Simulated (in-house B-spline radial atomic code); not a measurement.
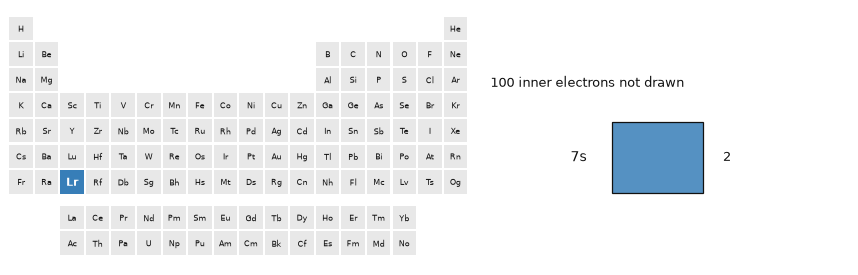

Figure 1. Left, the place of lawrencium in the periodic table; right, the outer shells of the closed core: a box for each of the 2l + 1 orbitals, shaded by the share of the shell that is filled, with the electron count at the right.

# Many-body perturbation calculation for Lr⁺

Lr⁺, core [Rn] 5f14 7s2. Computed at this level: relativistic RPA (time-dependent Dirac-Hartree-Fock) and second-order many-body perturbation theory, no-pair Dirac-Coulomb, closed shell, B-spline basis (in-house B-spline radial atomic code).

### The input
```
basis_form = 2
Z = 103
core_configuration = [Rn] 5f14 7s2
rms_radius = 5.946506266393366
mass_number = 266
speed_of_light = 13703.5999084
box_radius = 25.846
lmax = 7
intervals = 64
virtual_cutoff = 265225.0
```

The run was one of a batch that the task file lists, launched with:
```bash
python <driver script> task.json out
```

The program writes its results to a structured record and prints no log; tables and figures of this report are taken from that record.

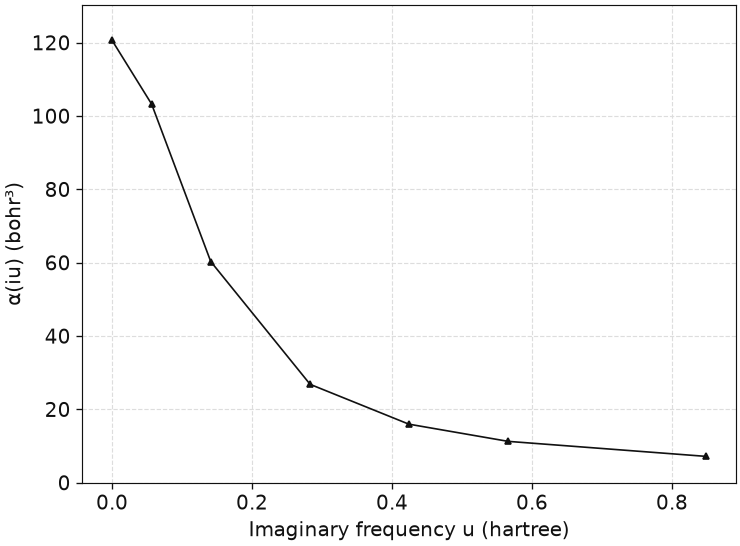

Figure 2. Dipole polarisability at imaginary frequency of Lr⁺ (lawrencium, Z = 103), [Rn] 5f¹⁴ 7s². Relativistic RPA on Dirac–Hartree–Fock, no-pair Dirac–Coulomb, finite nucleus, computed with a B-spline radial code. Speed of light scaled by 100. The static dipole polarisability is 121 bohr³; α(iu) falls to half of it near u = 0.14 hartree. The Casimir–Polder integral gives C₆ = 1620 hartree bohr⁶ for two such species.

### Key numbers

```
 quantity                      value
  outcome                  converged
 hardware  1 CPU thread, shared host
wall time                       33 s
```

### Remarks

Limits: RPA unstable for a multipole; RPA puts the weak triplet-like excitations of an outer s2 shell too low.
